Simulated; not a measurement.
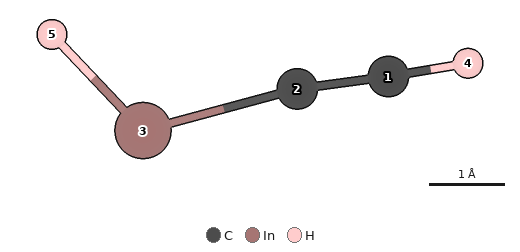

The structure as given in the input (ball-and-stick view, seen on its broad side; atoms are numbered from 1 in the order of the input). Sticks mark near contacts.

Geometry relaxation, with input and output: C$_{2}$H$_{2}$In

The run: geometry relaxation of C$_{2}$H$_{2}$In, multiplicity 2. Method and program: UKS PBE0-D4/def2-TZVP.

Figures and captions count atoms from 1; the log counts them from 0 in places.

**The input**
```yaml
crystal:
  periodic: [false, false, false]
  atoms:
    - { symbol: C, position_ang: [-1.569235, -0.213989, -0.183753] }
    - { symbol: C, position_ang: [-0.367923, 0.069408, -0.124853] }
    - { symbol: In, position_ang: [1.658236, 0.778979, -0.184578] }
    - { symbol: H, position_ang: [-2.617043, -0.488283, -0.216525] }
    - { symbol: H, position_ang: [2.895955, -0.146105, 0.709709] }
magnetization:
  spin_polarized: true
  initial_magnetization: 1
basis:
  gaussian: { orbitals: def2-TZVP }
hamiltonian:
  xc: pbe0
  dispersion: d4
output:
  forces: true
relax:
  f_tol: 0.003
  max_steps: 120
```

Command:
```bash
dft run input.yaml --threads 1 --pin off --max-ram 2560MiB --backend cpu --events-out ev --progress --plain --runs-dir out
```

**Output**
```
The last accepted step is kept in [file] (removed where the run ends without a failure and the disk answers)
Engine: dft, aarch64-unknown-linux-gnu
Functional definition: PBE0
  parameter a = 0.25
  parameter kappa = 0.804
  parameter beta = 0.06672455060314922
  exchange = (1 - a)*pbe_x(kappa = kappa, mu = beta*pi^2/3) + a*exact_x
  correlation = pbe_c(beta = beta)
929 factors; their error is unknown
mean field evaluation 1: about -7267.1481 eV, gradient 3.8e1 eV
mean field evaluation 2: about -7203.5256 eV, gradient 8.9e1 eV
mean field evaluation 4: about -7273.8716 eV, gradient 1.7e1 eV
mean field evaluation 8: about -7275.1632 eV, gradient 1.9e-1 eV
mean field evaluation 16: about -7275.2159 eV, gradient 3.3e-3 eV
mean field -7275.21589770 eV, -267.3592529222 hartree, gradient 2.6e-5 eV, S^2 0.754835; 0 other end points of the search recorded, 0 dependent functions left out
the calculation of the forces begins
reference -7275.21593604 eV, -267.3592543308 hartree; 18, 17 occupied and 106, 107 virtual orbitals, 929 factors
relax step   1: F+E_penalty+E_count = -7275.29032958 eV  Δ(F+E_penalty+E_count) = +0.000e0 eV  max|allowed force component| = 1.778e0 eV/Å  Δτ_max = 0.0000 Å  (38 SCF iters, accepted)
these checks for a lower state are left out or cut short: starts, cluster_reference, orbital_swaps, neighbouring_geometries, increment
929 factors; their error is unknown
mean field -7275.25538123 eV, -267.3607039151 hartree, gradient 1.6e-5 eV, S^2 0.753987; 0 other end points of the search recorded, 0 dependent functions left out
the calculation of the forces begins
reference -7275.25541981 eV, -267.3607053327 hartree; 18, 17 occupied and 106, 107 virtual orbitals, 929 factors
relax step   2: F+E_penalty+E_count = -7275.33051509 eV  Δ(F+E_penalty+E_count) = -4.019e-2 eV  max|allowed force component| = 1.515e-1 eV/Å  Δτ_max = 0.0496 Å  (42 SCF iters, accepted)
these checks for a lower state are left out or cut short: starts, cluster_reference, orbital_swaps, neighbouring_geometries, increment
929 factors; their error is unknown
mean field evaluation 32: about -7275.2038 eV, gradient 1.6e-3 eV
mean field -7275.25690889 eV, -267.3607600554 hartree, gradient 2.4e-5 eV, S^2 0.754109; 0 other end points of the search recorded, 0 dependent functions left out
the calculation of the forces begins
reference -7275.25694749 eV, -267.3607614738 hartree; 18, 17 occupied and 106, 107 virtual orbitals, 929 factors
relax step   3: F+E_penalty+E_count = -7275.33197067 eV  Δ(F+E_penalty+E_count) = -1.456e-3 eV  max|allowed force component| = 2.178e-2 eV/Å  Δτ_max = 0.0183 Å  (41 SCF iters, accepted)
these checks for a lower state are left out or cut short: starts, cluster_reference, orbital_swaps, neighbouring_geometries, increment
929 factors; their error is unknown
mean field -7275.25694166 eV, -267.3607612597 hartree, gradient 2.6e-5 eV, S^2 0.754114; 0 other end points of the search recorded, 0 dependent functions left out
the calculation of the forces begins
reference -7275.25698023 eV, -267.3607626771 hartree; 18, 17 occupied and 106, 107 virtual orbitals, 929 factors
relax step   4: F+E_penalty+E_count = -7275.33201783 eV  Δ(F+E_penalty+E_count) = -4.716e-5 eV  max|allowed force component| = 1.411e-2 eV/Å  Δτ_max = 0.0052 Å  (42 SCF iters, accepted)
these checks for a lower state are left out or cut short: starts, cluster_reference, orbital_swaps, neighbouring_geometries, increment
929 factors; their error is unknown
mean field -7275.25695666 eV, -267.3607618111 hartree, gradient 2.2e-5 eV, S^2 0.754112; 0 other end points of the search recorded, 0 dependent functions left out
the calculation of the forces begins
reference -7275.25699523 eV, -267.3607632285 hartree; 18, 17 occupied and 106, 107 virtual orbitals, 929 factors
relax step   5: F+E_penalty+E_count = -7275.33203218 eV  Δ(F+E_penalty+E_count) = -1.435e-5 eV  max|allowed force component| = 1.142e-2 eV/Å  Δτ_max = 0.0010 Å  (42 SCF iters, accepted)
these checks for a lower state are left out or cut short: starts, cluster_reference, orbital_swaps, neighbouring_geometries, increment
929 factors; their error is unknown
mean field -7275.25699463 eV, -267.3607632062 hartree, gradient 2.2e-5 eV, S^2 0.754103; 0 other end points of the search recorded, 0 dependent functions left out
the calculation of the forces begins
reference -7275.25703319 eV, -267.3607646235 hartree; 18, 17 occupied and 106, 107 virtual orbitals, 929 factors
relax step   6: F+E_penalty+E_count = -7275.33206804 eV  Δ(F+E_penalty+E_count) = -3.586e-5 eV  max|allowed force component| = 6.742e-4 eV/Å  Δτ_max = 0.0043 Å  (40 SCF iters, accepted)
929 factors; their error is unknown
mean field evaluation 64: about -7275.2570 eV, gradient 2.1e-5 eV
```

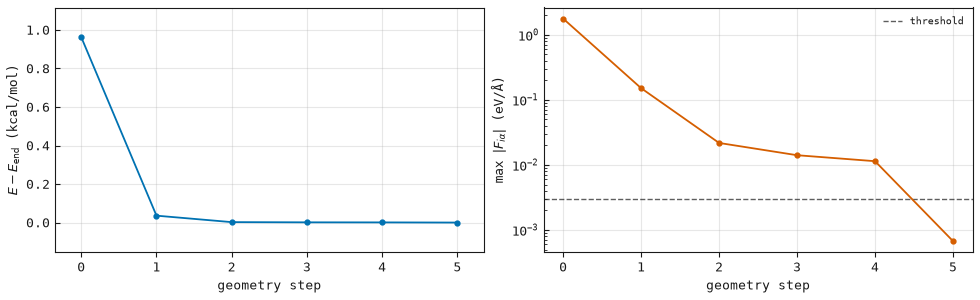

Progress of the relaxation, step by step (the first geometry is step 0 here and step 1 in the log).

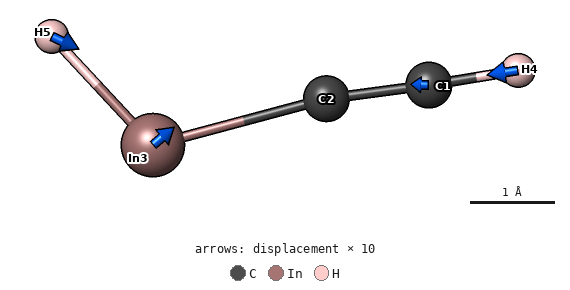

The starting structure with the displacements as blue arrows, magnified 10 times (ball-and-stick view, seen at a tilt). The two geometries are laid on each other by the best rigid fit. The energy falls by 0.96 kcal/mol in 5 geometry steps. The largest force component goes from 1.8 to 0.00067 eV/Å. H4 moves most after the best rigid fit: 0.039 Å. Largest moves by element: H 0.039 Å, In 0.035 Å, C 0.023 Å. Among the contacts that change: In3–H5 1.785 → 1.752 Å, C2–In3 2.148 → 2.117 Å, C1–C2 1.236 → 1.212 Å, C1–H4 1.084 → 1.067 Å. (Atoms are counted from 1 in the order of the input.)

```
mean field -7275.25699463 eV, -267.3607632062 hartree, gradient 2.2e-5 eV, S^2 0.754103; 1 other end points of the search recorded, 0 dependent functions left out
the calculation of the forces begins
reference -7275.25703319 eV, -267.3607646235 hartree; 18, 17 occupied and 106, 107 virtual orbitals, 929 factors
Total energy: -7275.33210661 eV, -267.3635235206 hartree
Atom 0 at    -1.546750    -0.212046    -0.180354 Å, force    -0.000674    -0.000470     0.000187 eV/Å
Atom 1 at    -0.369137     0.070687    -0.126094 Å, force     0.000307     0.000360    -0.000204 eV/Å
Atom 2 at     1.632780     0.757348    -0.175076 Å, force     0.000349     0.000128    -0.000006 eV/Å
Atom 3 at    -2.578960    -0.478894    -0.214880 Å, force     0.000257     0.000076     0.000008 eV/Å
Atom 4 at     2.862058    -0.137085     0.696404 Å, force    -0.000239    -0.000094     0.000016 eV/Å
Dipole moment:     0.048919     0.097622    -0.056586 e Å
```

**Trajectory as extended XYZ (Å, eV, eV/Å), 6 frames, from step=1 to step=6**
```
5
Properties=species:S:1:pos:R:3:forces:R:3 step=1 energy=-7275.29033
C    -1.5692   -0.2140   -0.1838    1.5028   0.3382   0.0849
C    -0.3679    0.0694   -0.1249   -1.7784  -0.3775  -0.1162
In    1.6582    0.7790   -0.1846   -0.1275  -0.2740   0.1609
H    -2.6170   -0.4883   -0.2165    0.6005   0.1577   0.0184
H     2.8960   -0.1461    0.7097   -0.1974   0.1555  -0.1481
5
Properties=species:S:1:pos:R:3:forces:R:3 step=2 energy=-7275.33051
C    -1.5437   -0.2100   -0.1811   -0.0834  -0.0422   0.0114
C    -0.3635    0.0642   -0.1204   -0.0734   0.0089  -0.0217
In    1.6360    0.7573   -0.1744   -0.1069   0.0540  -0.0595
H    -2.5799   -0.4774   -0.2161    0.1515   0.0454   0.0008
H     2.8511   -0.1342    0.6921    0.1123  -0.0662   0.0690
5
Properties=species:S:1:pos:R:3:forces:R:3 step=3 energy=-7275.33197
C    -1.5490   -0.2097   -0.1825   -0.0179  -0.0218   0.0112
C    -0.3700    0.0658   -0.1229    0.0162   0.0089  -0.0028
In    1.6311    0.7537   -0.1730    0.0089   0.0052  -0.0017
H    -2.5812   -0.4769   -0.2167    0.0022   0.0090  -0.0057
H     2.8691   -0.1329    0.6950   -0.0095  -0.0013  -0.0011
5
Properties=species:S:1:pos:R:3:forces:R:3 step=4 energy=-7275.33202
C    -1.5477   -0.2102   -0.1818    0.0056  -0.0141   0.0109
C    -0.3687    0.0665   -0.1231   -0.0068   0.0087  -0.0074
In    1.6318    0.7563   -0.1746    0.0040  -0.0014   0.0018
H    -2.5797   -0.4776   -0.2160   -0.0019   0.0062  -0.0046
H     2.8644   -0.1351    0.6955   -0.0010   0.0007  -0.0007
5
Properties=species:S:1:pos:R:3:forces:R:3 step=5 energy=-7275.33203
C    -1.5474   -0.2105   -0.1816    0.0066  -0.0114   0.0093
C    -0.3687    0.0672   -0.1236   -0.0046   0.0084  -0.0068
In    1.6321    0.7568   -0.1748    0.0001  -0.0021   0.0015
H    -2.5795   -0.4779   -0.2157   -0.0026   0.0048  -0.0039
H     2.8635   -0.1356    0.6957    0.0006   0.0003  -0.0001
5
Properties=species:S:1:pos:R:3:forces:R:3 step=6 energy=-7275.33207
C    -1.5468   -0.2120   -0.1804   -0.0007  -0.0005   0.0002
C    -0.3691    0.0707   -0.1261    0.0003   0.0004  -0.0002
In    1.6328    0.7573   -0.1751    0.0003   0.0001   0.0000
H    -2.5790   -0.4789   -0.2149    0.0003   0.0001   0.0000
H     2.8621   -0.1371    0.6964   -0.0002  -0.0001   0.0000
```

**Key numbers**

```json
{"quantity": "outcome", "value": "converged"}
{"quantity": "total energy", "value": "−7275.3321 eV"}
{"quantity": "mean-field energy", "value": "−7275.2570 eV"}
{"quantity": "⟨S²⟩", "value": "0.754"}
{"quantity": "largest force (length of the vector) at the end", "value": "0.001 eV/Å"}
{"quantity": "hardware", "value": "1 thread of Arm Neoverse V2, 112 GiB of memory available, shared host"}
{"quantity": "wall time", "value": "44 s"}
{"quantity": "peak memory", "value": "0.26 GiB"}
```
